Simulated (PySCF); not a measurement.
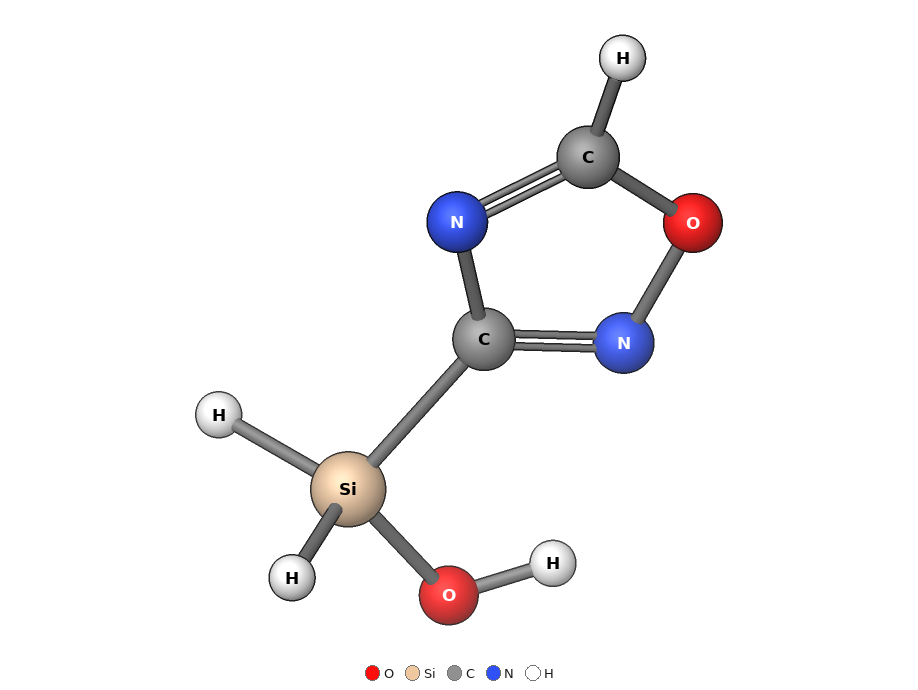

Rendered structure (ball-and-stick style). Multiple sticks mark multiple bonds (one Kekulé form).

The geometry was computed by an optimisation with PBE0-D3(BJ)/def2-SVP. No frequency run is at hand to confirm it as a minimum.

Question: Give the formula.

Answer: C2H4N2O2Si, 11 atoms: 2 carbon, 4 hydrogen, 2 nitrogen, 2 oxygen and 1 silicon.

Question: Name some functional groups or characteristic bonds that it holds.

Answer: Among them: Si–H bond, Si–O bond.

More results for the same structure follow; atom numbers are the same in all pictures, views and colours differ.

Shape

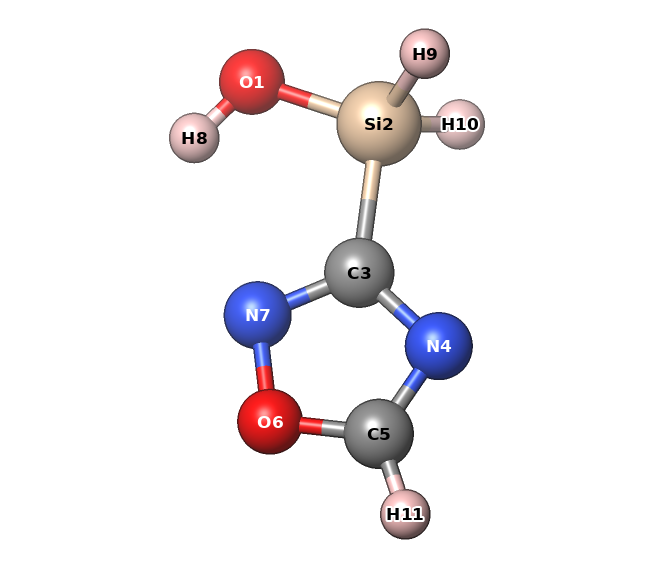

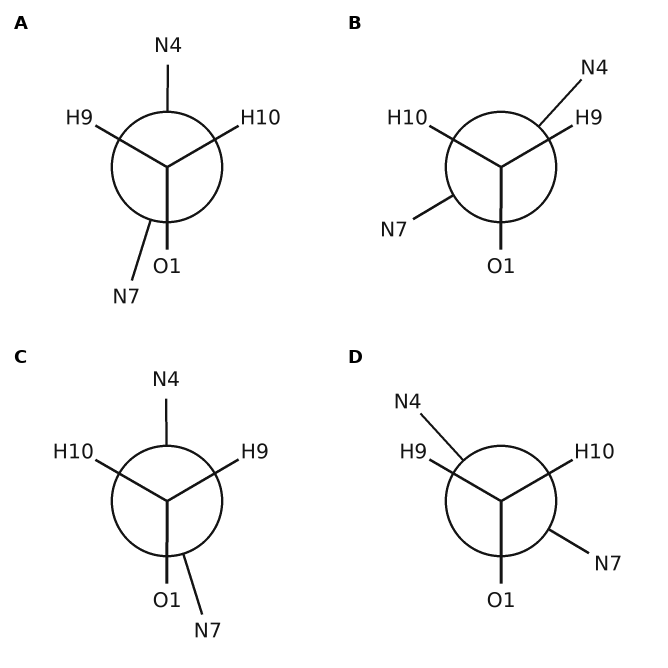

Atoms fade into the background with distance from the viewer. Bonds that would overlap in a projection are set slightly apart. No frequency run is at hand to confirm it as a minimum.

Question: Which Newman projection shows the view along Si2–C3, with Si2 in front?

Answer: C. The torsion angle O1–Si2–C3–N4 is 180°, antiperiplanar (anti).

NMR shielding

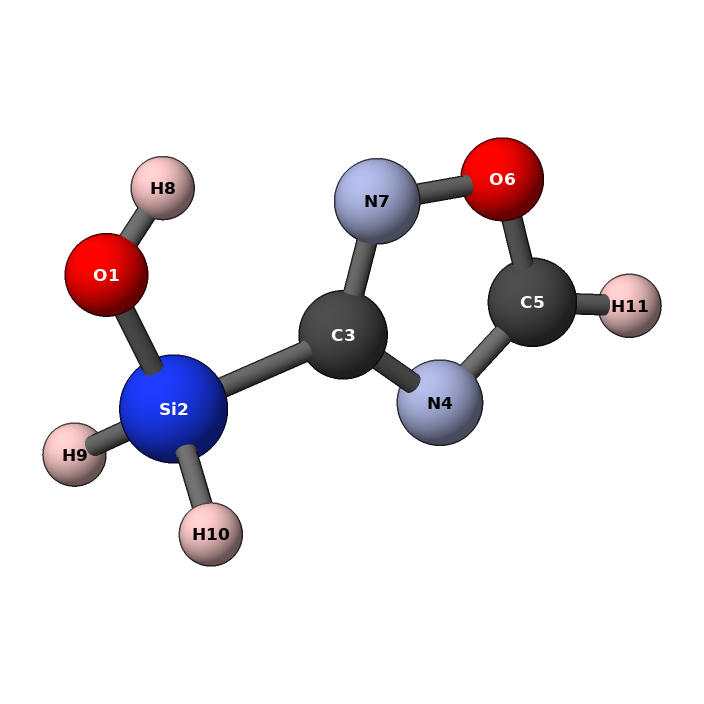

No frequency run is at hand to confirm it as a minimum. Method: GIAO HF/pcSseg-1 NMR shielding, non-relativistic, gas phase (PySCF 2.14.0). Principal shieldings σ11 ≤ σ22 ≤ σ33, span Ω = σ33 − σ11, skew κ = 3(σiso − σ22)/Ω.

Give the shielding tensors of the Si atoms.

```tsv
atom	σ11	σ22	σ33	σiso	Ω	κ
Si2	379.3	425.3	483.3	429.3	104.0	0.12
```

Shieldings and span in ppm.

Dipole moment

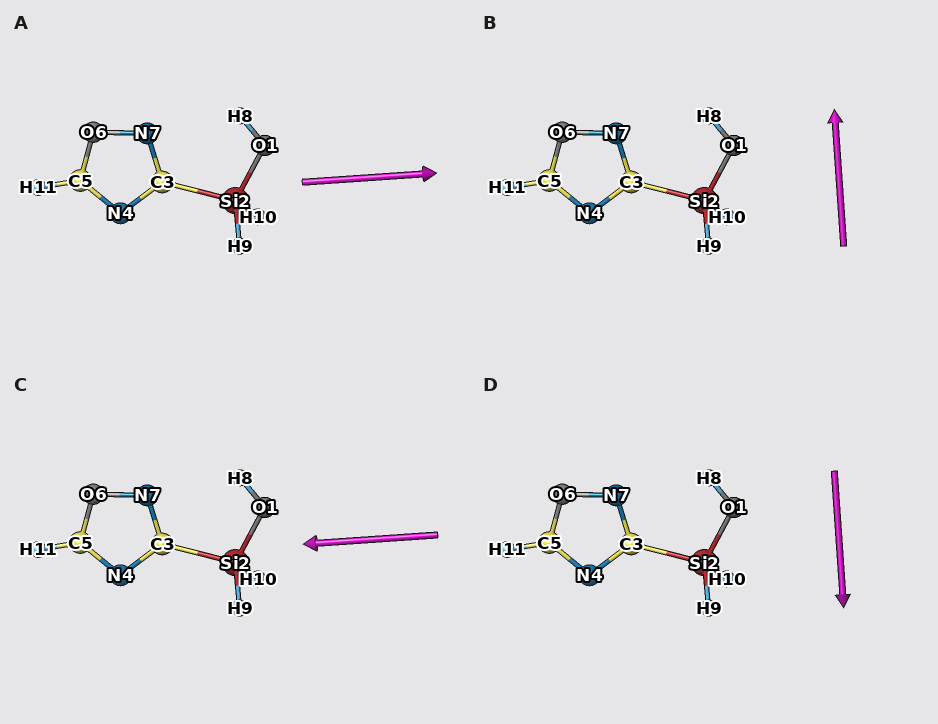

The same molecule four times, each with an arrow. No frequency run is at hand to confirm it as a minimum. Method: PBE0/STO-3G, gas phase (PySCF 2.14.0).

Question: Which arrow points along the dipole moment, from the negative to the positive end?

Answer: C. The dipole moment is 1.27 D; it points from the side of O1 to the side of H11 (the outermost atoms at the two ends).

Quadrupole coupling

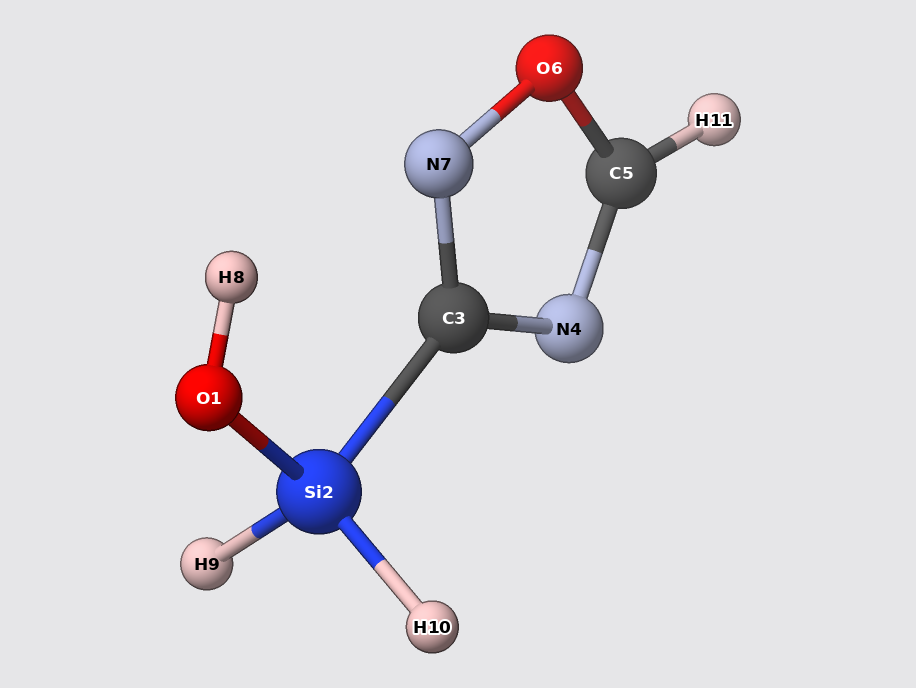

No frequency run is at hand to confirm it as a minimum. Electric field gradients from the ground-state density, PBE0/6-31G (PySCF 2.14.0), non-relativistic apart from any core potentials.

Give the largest field-gradient component, the quadrupole coupling constant and the asymmetry for 17O at O1 (Q = −25.6 mb), 14N at N4 (Q = 20.44 mb), 17O at O6 (Q = −25.6 mb), 14N at N7 (Q = 20.44 mb).

```csv
atom,V_zz (a.u.),e²qQ/h (MHz),η
O1,1.432,−8.61,0.82
N4,−0.850,−4.08,0.05
O6,1.591,−9.57,0.12
N7,1.106,5.31,0.90
```

Ring current

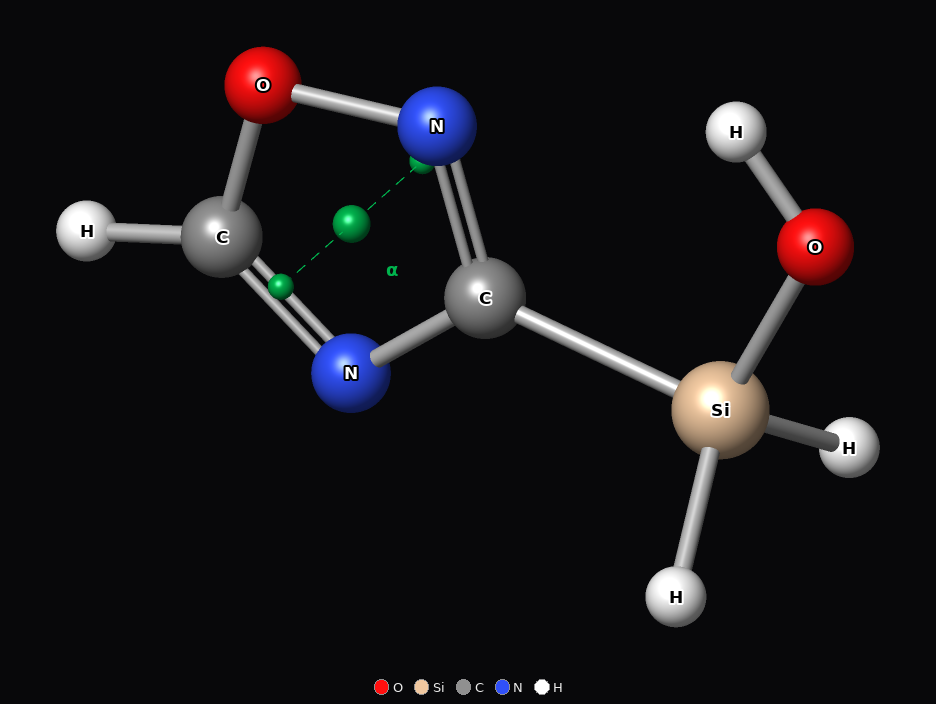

The small points mark where nucleus-independent chemical shifts (NICS) were computed: at the centre of each lettered ring and 1 Å above and below it. No frequency run is at hand to confirm it as a minimum. Properties computed with GIAO PBE/pcSseg-1 NMR shielding, non-relativistic, gas phase (PySCF 2.14.0).

Give NICS(0), NICS(1) and the out-of-plane component NICS(1)zz for each ring (means of the two sides).

| ring | members | NICS(0) | NICS(1) | NICS(1)zz |
| --- | --- | --- | --- | --- |
| α | C2N2O | −12.0 | −11.6 | −30.6 |

Values in ppm.

Question: What do the values say about the ring currents?

Answer: Ring α: diatropic, as in an aromatic ring. NICS is one index among several.

Wall-clock times with 11 atoms in the input: PBE0/STO-3G NMR shielding, 7.9 s; HF/pcSseg-1 NMR shielding, 9 s; PBE0/6-31G NMR shielding, 16 s; PBE/pcSseg-1 NMR shielding, 35 s; PBE0-D3(BJ)/def2-SVP geometry optimisation, 78 s. They ran on one thread of Intel Xeon Platinum 8175M. The times give a sense of scale, and aren't a controlled comparison. The hosts were shared, so the times are rough.
